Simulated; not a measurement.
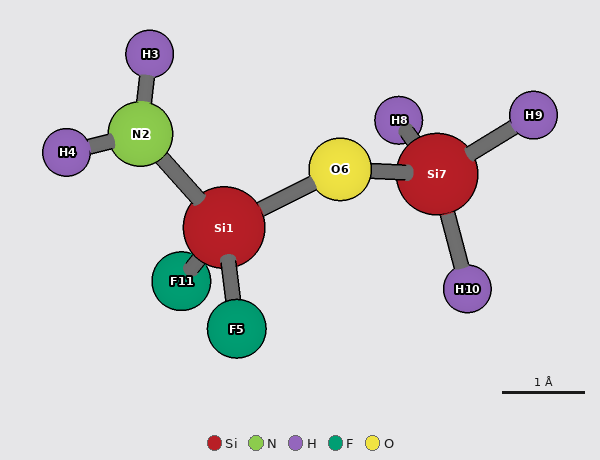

The structure as given in the input (ball-and-stick view, seen at a tilt; atoms are numbered from 1 in the order of the input). Bond lengths as drawn: F–Si 1.59 to 1.60 Å, H–N 1.01 Å, H–Si 1.48 to 1.49 Å, N–Si 1.69 Å and O–Si 1.62 to 1.66 Å.

**Molecular dynamics of Si2NH5OF2 (part 1 of 2)**

- system: Si2NH5OF2
- method: RKS PBE0-D4/6-31G*

One setting was made poor on purpose. It belongs to a series of runs on one base structure; here: dynamics from the start. Figures and captions count atoms from 1; the log counts them from 0 in places.

### The input
```yaml
crystal:
  periodic: [false, false, false]
  atoms:
    - { symbol: Si, position_ang: [-0.085292, 0.021855, 0.1821] }
    - { symbol: "N", position_ang: [0.261219, 0.031917, 1.832515] }
    - { symbol: H, position_ang: [-0.427704, 0.347162, 2.498419] }
    - { symbol: H, position_ang: [0.995002, -0.521724, 2.247078] }
    - { symbol: F, position_ang: [1.256872, 0.247593, -0.647201] }
    - { symbol: O, position_ang: [-1.187797, 1.17485, -0.114222] }
    - { symbol: Si, position_ang: [-2.501984, 1.410014, -1.103689] }
    - { symbol: H, position_ang: [-3.654059, 0.598105, -0.626609] }
    - { symbol: H, position_ang: [-2.850366, 2.852335, -1.048715] }
    - { symbol: H, position_ang: [-2.186433, 1.024222, -2.505076] }
    - { symbol: F, position_ang: [-0.66156, -1.359431, -0.389199] }
basis:
  gaussian: { orbitals: "6-31G*" }
hamiltonian:
  xc: pbe0
  dispersion: d4
md:
  timestep: 4.0
  n_steps: 40
  ensemble: nve
  temperature: 2000.0
  initial_velocities: maxwell_boltzmann
  seed: 67696
```

Machine: 4 threads of Arm Neoverse V1, 24 GiB of memory available, shared host.

Run as:
```bash
dft run input.yaml --threads 4 --pin off --max-ram 5120MiB --backend cpu --events-out ev --progress --plain --runs-dir out
```

### Output
```
Engine: dft, aarch64-unknown-linux-gnu
Functional definition: PBE0
  parameter a = 0.25
  parameter kappa = 0.804
  parameter beta = 0.06672455060314922
  exchange = (1 - a)*pbe_x(kappa = kappa, mu = beta*pi^2/3) + a*exact_x
  correlation = pbe_c(beta = beta)
1081 factors; integrals over basis functions are off by at most 7.0e-4 eV
mean field evaluation 1: about -24788.5414 eV, gradient 7.2e1 eV
mean field evaluation 2: about -24781.0164 eV, gradient 9.5e1 eV
mean field evaluation 4: about -24797.1395 eV, gradient 3.4e0 eV
mean field evaluation 8: about -24797.1874 eV, gradient 5.9e-2 eV
mean field -24797.18738243 eV, -911.2798281672 hartree, gradient 3.9e-5 eV, S^2 0.000000; 0 other end points of the search recorded, 0 dependent functions left out
the calculation of the forces begins
reference -24797.18741415 eV, -911.2798293325 hartree; 33, 33 occupied and 75, 75 virtual orbitals, 1081 factors
md step     0: t =     0.00 fs  T =  2000.0 K  F+E_penalty+E_count = -24797.40688092 eV  E_kin = 2.326680 eV  conserved = -24795.08020094 eV  (25 SCF iters)
these checks for a lower state are left out or cut short: starts, cluster_reference, orbital_swaps, neighbouring_geometries, increment
1081 factors; integrals over basis functions are off by at most 7.6e-4 eV
mean field evaluation 16: about -24794.6462 eV, gradient 1.5e1 eV
mean field -24795.48219100 eV, -911.2171635376 hartree, gradient 9.9e-6 eV, S^2 0.000000; 0 other end points of the search recorded, 0 dependent functions left out
[... from here on the field's lines of each further geometry are left out, up to the last ...]
md step     1: t =     4.00 fs  T =  1326.8 K  F+E_penalty+E_count = -24795.70135347 eV  E_kin = 1.543483 eV  conserved = -24794.15787030 eV  (29 SCF iters, 13 dispersion substeps)
md step     2: t =     8.00 fs  T = 88555.2 K  F+E_penalty+E_count = -24783.02485453 eV  E_kin = 103.019859 eV  conserved = -24680.00499565 eV  (32 SCF iters, 13 dispersion substeps)
md step     3: t =    12.00 fs  T = 385239.1 K  F+E_penalty+E_count = -24774.00971294 eV  E_kin = 448.163994 eV  conserved = -24325.84571896 eV  (68 SCF iters, 77 dispersion substeps)
md step     4: t =    16.00 fs  T = 387794.0 K  F+E_penalty+E_count = -24778.25518006 eV  E_kin = 451.136323 eV  conserved = -24327.11885667 eV  (59 SCF iters, 125 dispersion substeps)
md step     5: t =    20.00 fs  T = 385165.8 K  F+E_penalty+E_count = -24772.94109480 eV  E_kin = 448.078735 eV  conserved = -24324.86235968 eV  (72 SCF iters, 125 dispersion substeps)
md step     6: t =    24.00 fs  T = 383807.3 K  F+E_penalty+E_count = -24771.48555720 eV  E_kin = 446.498422 eV  conserved = -24324.98713536 eV  (77 SCF iters, 125 dispersion substeps)
md step     7: t =    28.00 fs  T = 386629.9 K  F+E_penalty+E_count = -24769.41533667 eV  E_kin = 449.782069 eV  conserved = -24319.63326741 eV  (87 SCF iters, 125 dispersion substeps)
md step     8: t =    32.00 fs  T = 404935.8 K  F+E_penalty+E_count = -24768.52506505 eV  E_kin = 471.078031 eV  conserved = -24297.44703446 eV  (212 SCF iters, 125 dispersion substeps)
md step     9: t =    36.00 fs  T = 417129.3 K  F+E_penalty+E_count = -24759.54787169 eV  E_kin = 485.263174 eV  conserved = -24274.28469761 eV  (267 SCF iters, 121 dispersion substeps)
md step    10: t =    40.00 fs  T = 476683.1 K  F+E_penalty+E_count = -24761.76225276 eV  E_kin = 554.544494 eV  conserved = -24207.21775889 eV  (178 SCF iters, 119 dispersion substeps)
md step    11: t =    44.00 fs  T = 476033.1 K  F+E_penalty+E_count = -24761.22006058 eV  E_kin = 553.788289 eV  conserved = -24207.54045127 eV  (407 SCF iters, 111 dispersion substeps)
md step    12: t =    48.00 fs  T = 476378.3 K  F+E_penalty+E_count = -24761.63561809 eV  E_kin = 554.189873 eV  conserved = -24207.55442484 eV  (306 SCF iters, 111 dispersion substeps)
md step    13: t =    52.00 fs  T = 477356.1 K  F+E_penalty+E_count = -24762.80696628 eV  E_kin = 555.327431 eV  conserved = -24207.58821506 eV  (591 SCF iters, 111 dispersion substeps)
md step    14: t =    56.00 fs  T = 478560.7 K  F+E_penalty+E_count = -24764.30316500 eV  E_kin = 556.728855 eV  conserved = -24207.68298975 eV  (280 SCF iters, 109 dispersion substeps)
md step    15: t =    60.00 fs  T = 478993.7 K  F+E_penalty+E_count = -24764.80670795 eV  E_kin = 557.232530 eV  conserved = -24207.68285729 eV  (160 SCF iters, 109 dispersion substeps)
md step    16: t =    64.00 fs  T = 478492.8 K  F+E_penalty+E_count = -24764.11035518 eV  E_kin = 556.649834 eV  conserved = -24207.56920057 eV  (191 SCF iters, 109 dispersion substeps)
md step    17: t =    68.00 fs  T = 478702.1 K  F+E_penalty+E_count = -24764.42995654 eV  E_kin = 556.893244 eV  conserved = -24207.64539190 eV  (182 SCF iters, 109 dispersion substeps)
md step    18: t =    72.00 fs  T = 479180.3 K  F+E_penalty+E_count = -24765.09566796 eV  E_kin = 557.449632 eV  conserved = -24207.75471546 eV  (236 SCF iters, 109 dispersion substeps)
md step    19: t =    76.00 fs  T = 478419.7 K  F+E_penalty+E_count = -24764.09875676 eV  E_kin = 556.564774 eV  conserved = -24207.64266242 eV  (206 SCF iters, 109 dispersion substeps)
WARN: mean field -24762.49778745 eV, -910.0050090649 hartree, gradient 1.3e-5 eV, S^2 0.000000; 1 other end points of the search recorded, 0 dependent functions left out; starts or descents were cut at the limit of passes or no minimum was shown, so a lower state may exist
md step    20: t =    80.00 fs  T = 477169.2 K  F+E_penalty+E_count = -24762.60638217 eV  E_kin = 555.109963 eV  conserved = -24207.60509940 eV  (130 SCF iters, 109 dispersion substeps)
md step    21: t =    84.00 fs  T = 476299.3 K  F+E_penalty+E_count = -24761.49386508 eV  E_kin = 554.098029 eV  conserved = -24207.50451615 eV  (582 SCF iters, 109 dispersion substeps)
md step    22: t =    88.00 fs  T = 476564.1 K  F+E_penalty+E_count = -24761.88016007 eV  E_kin = 554.406035 eV  conserved = -24207.58280439 eV  (293 SCF iters, 109 dispersion substeps)
md step    23: t =    92.00 fs  T = 477410.7 K  F+E_penalty+E_count = -24762.92973289 eV  E_kin = 555.390935 eV  conserved = -24207.64747716 eV  (338 SCF iters, 109 dispersion substeps)
md step    24: t =    96.00 fs  T = 477968.9 K  F+E_penalty+E_count = -24763.54669735 eV  E_kin = 556.040302 eV  conserved = -24207.61507509 eV  (1179 SCF iters, 109 dispersion substeps)
md step    25: t =   100.00 fs  T = 478392.0 K  F+E_penalty+E_count = -24764.00148112 eV  E_kin = 556.532536 eV  conserved = -24207.57762488 eV  (194 SCF iters, 109 dispersion substeps)
md step    26: t =   104.00 fs  T = 478674.4 K  F+E_penalty+E_count = -24764.42684145 eV  E_kin = 556.861056 eV  conserved = -24207.67446544 eV  (190 SCF iters, 109 dispersion substeps)
md step    27: t =   108.00 fs  T = 478308.6 K  F+E_penalty+E_count = -24764.00075261 eV  E_kin = 556.435569 eV  conserved = -24207.67386304 eV  (260 SCF iters, 109 dispersion substeps)
md step    28: t =   112.00 fs  T = 477931.4 K  F+E_penalty+E_count = -24763.37430612 eV  E_kin = 555.996746 eV  conserved = -24207.48624000 eV  (232 SCF iters, 109 dispersion substeps)
md step    29: t =   116.00 fs  T = 478398.7 K  F+E_penalty+E_count = -24764.16209738 eV  E_kin = 556.540309 eV  conserved = -24207.73046864 eV  (384 SCF iters, 109 dispersion substeps)
md step    30: t =   120.00 fs  T = 478228.1 K  F+E_penalty+E_count = -24763.92383933 eV  E_kin = 556.341873 eV  conserved = -24207.69064620 eV  (203 SCF iters, 109 dispersion substeps)
md step    31: t =   124.00 fs  T = 477343.7 K  F+E_penalty+E_count = -24762.76984291 eV  E_kin = 555.312970 eV  conserved = -24207.56555308 eV  (197 SCF iters, 109 dispersion substeps)
md step    32: t =   128.00 fs  T = 477130.1 K  F+E_penalty+E_count = -24762.48353400 eV  E_kin = 555.064497 eV  conserved = -24207.52771714 eV  (167 SCF iters, 109 dispersion substeps)
md step    33: t =   132.00 fs  T = 477830.9 K  F+E_penalty+E_count = -24763.45757291 eV  E_kin = 555.879742 eV  conserved = -24207.68651033 eV  (143 SCF iters, 77 dispersion substeps)
md step    34: t =   136.00 fs  T = 478080.9 K  F+E_penalty+E_count = -24763.70225080 eV  E_kin = 556.170613 eV  conserved = -24207.64031763 eV  (186 SCF iters, 77 dispersion substeps)
md step    35: t =   140.00 fs  T = 477491.2 K  F+E_penalty+E_count = -24763.01355093 eV  E_kin = 555.484576 eV  conserved = -24207.63765443 eV  (194 SCF iters, 77 dispersion substeps)
md step    36: t =   144.00 fs  T = 476574.6 K  F+E_penalty+E_count = -24761.88203296 eV  E_kin = 554.418279 eV  conserved = -24207.57243393 eV  (297 SCF iters, 77 dispersion substeps)
md step    37: t =   148.00 fs  T = 476008.6 K  F+E_penalty+E_count = -24761.23672152 eV  E_kin = 553.759828 eV  conserved = -24207.58557336 eV  (236 SCF iters, 77 dispersion substeps)
md step    38: t =   152.00 fs  T = 475915.9 K  F+E_penalty+E_count = -24761.12924040 eV  E_kin = 553.652002 eV  conserved = -24207.58591841 eV  (288 SCF iters, 77 dispersion substeps)
md step    39: t =   156.00 fs  T = 476201.0 K  F+E_penalty+E_count = -24761.49977558 eV  E_kin = 553.983638 eV  conserved = -24207.62481694 eV  (801 SCF iters, 77 dispersion substeps)
the calculation of the forces begins
reference -24761.80527178 eV, -909.9795595835 hartree; 33, 33 occupied and 75, 75 virtual orbitals, 1072 factors
1072 factors; integrals over basis functions are off by at most 8.9e-4 eV
mean field evaluation 1600: about -24761.8022 eV, gradient 2.7e-2 eV
mean field evaluation 1632: about -24761.8019 eV, gradient 2.7e-1 eV
mean field evaluation 1664: about -24723.1426 eV, gradient 6.0e1 eV
mean field evaluation 1696: about -24761.8052 eV, gradient 2.4e-4 eV
mean field evaluation 1728: about -24761.5043 eV, gradient 6.3e0 eV
mean field evaluation 1760: about -24761.8019 eV, gradient 3.0e-1 eV
mean field evaluation 1792: about -24750.3568 eV, gradient 3.4e1 eV
mean field evaluation 1824: about -24761.8037 eV, gradient 3.6e-3 eV
mean field evaluation 1856: about -24761.8052 eV, gradient 1.1e-4 eV
mean field evaluation 1888: about -24761.8052 eV, gradient 2.1e-2 eV
mean field -24761.80519442 eV, -909.9795567405 hartree, gradient 2.4e-10 eV, S^2 0.000000; 10 other end points of the search recorded, 0 dependent functions left out
the calculation of the forces begins
reference -24761.80527178 eV, -909.9795595835 hartree; 33, 33 occupied and 75, 75 virtual orbitals, 1072 factors
md step    40: t =   160.00 fs  T = 476569.1 K  F+E_penalty+E_count = -24761.91661999 eV  E_kin = 554.411911 eV  conserved = -24207.61338902 eV  (2071 SCF iters, 77 dispersion substeps)
```

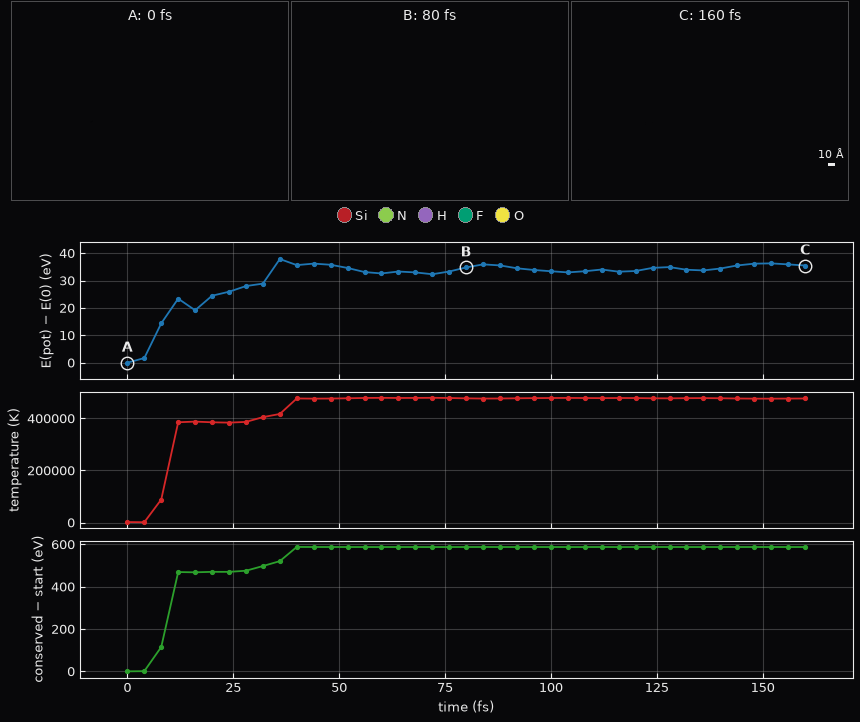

Frames of the molecular dynamics (ball-and-stick, seen at a tilt) above the curves, on which the letters mark them. The trajectory kept here has 41 frames over 160 fs. The temperature starts at 2000 K, ranges from 1327 to 479180 K and averages 477357 K over the second half. The potential energy ends 35.490 eV above its first value. The conserved quantity stays within 590 eV. After an unweighted best fit of the last frame on the first, the root-mean-square displacement is 140.88 Å, and H3 has moved furthest (359.36 Å).

```
Total energy: -24761.91669736 eV, -909.9836543979 hartree
Atom 0 at    -3.444016     0.152247    -1.855845 Å, force    -4.549809     5.064156     4.118034 eV/Å
Atom 1 at    10.569270    -0.851576    -4.402337 Å, force    -6.187682     0.316209     0.395244 eV/Å
Atom 2 at  -329.325678    47.329708   172.701695 Å, force     0.000012     0.000001    -0.000008 eV/Å
Atom 3 at   183.582366   -14.375668   134.833386 Å, force    -0.000010    -0.000008    -0.000037 eV/Å
Atom 4 at     8.957736    -0.769225    -4.299366 Å, force     6.187521    -0.316195    -0.395139 eV/Å
Atom 5 at    -5.016668     0.556896    -1.206939 Å, force     2.916380    -1.314482     1.399118 eV/Å
Atom 6 at    -4.147250     0.661609     0.986160 Å, force    -0.304885    -0.238747    -2.322174 eV/Å
Atom 7 at    -5.436349     1.036455     1.719490 Å, force    -0.364762    -0.000366    -0.585871 eV/Å
Atom 8 at   -41.666251    75.754447   -31.627655 Å, force    -0.000004    -0.000015     0.000013 eV/Å
Atom 9 at   130.179340   -59.367553   -63.944679 Å, force     0.000008     0.000009     0.000037 eV/Å
Atom 10 at    -2.446681    -0.701974    -2.604151 Å, force     2.303231    -3.510563    -2.609218 eV/Å
Dipole moment:     0.811162    -0.881889    -2.919262 e Å
```

### Trajectory as extended XYZ (Å, eV, eV/Å), 19 of the 41 frames kept, from step=0 to step=40
```
11
Properties=species:S:1:pos:R:3:forces:R:3 step=0 time_fs=0.0 energy=-24797.40688 temperature=2000.0
Si   -0.0853    0.0219    0.1821   -0.0011   0.0054   0.0052
N     0.2612    0.0319    1.8325   -0.0159   0.0011   0.0041
H    -0.4277    0.3472    2.4984    0.0193  -0.0091  -0.0075
H     0.9950   -0.5217    2.2471   -0.0078   0.0065  -0.0019
F     1.2569    0.2476   -0.6472   -0.0049  -0.0016  -0.0001
O    -1.1878    1.1748   -0.1142   -0.0050  -0.0017  -0.0058
Si   -2.5020    1.4100   -1.1037   -0.0004  -0.0037  -0.0154
H    -3.6541    0.5981   -0.6266    0.0073   0.0077   0.0070
H    -2.8504    2.8523   -1.0487    0.0009  -0.0081   0.0088
H    -2.1864    1.0242   -2.5051    0.0052   0.0001   0.0044
F    -0.6616   -1.3594   -0.3892    0.0023   0.0035   0.0012
11
Properties=species:S:1:pos:R:3:forces:R:3 step=2 time_fs=8.0 energy=-24783.02485 temperature=88555.2
Si   -0.0472    0.0832    0.1103   -7.9674  -3.3632   7.2063
N     0.2653    0.0800    1.8402   24.3692  -4.4129 -57.6377
H    -0.2902    0.1650    2.1429  -58.3676   9.1190  31.9528
H     0.8204    0.0046    2.2702   33.0856  -4.6845  23.9966
F     1.2020    0.1598   -0.5658    8.7236   1.2073  -5.2699
O    -1.2193    1.1908   -0.0133    0.7189  -1.0348  -0.8575
Si   -2.4651    1.3491   -1.0934   -1.7758   1.9785  -1.4128
H    -3.7816    0.7123   -0.6705    0.7865  -0.1720  -0.0831
H    -2.5837    2.8249   -0.7246   -0.4862  -0.4134  -0.8782
H    -2.3985    1.1480   -2.7647    0.4628   0.0322   2.4348
F    -0.6882   -1.3506   -0.4538    0.4505   1.7437   0.5488
```

Run time: the PBE0-D4/6-31G* dynamics run behind this (11 atoms in its input) took 6.1 min of wall time on 4 threads of Arm Neoverse V1. The machine was shared with other jobs. The program was a development build.
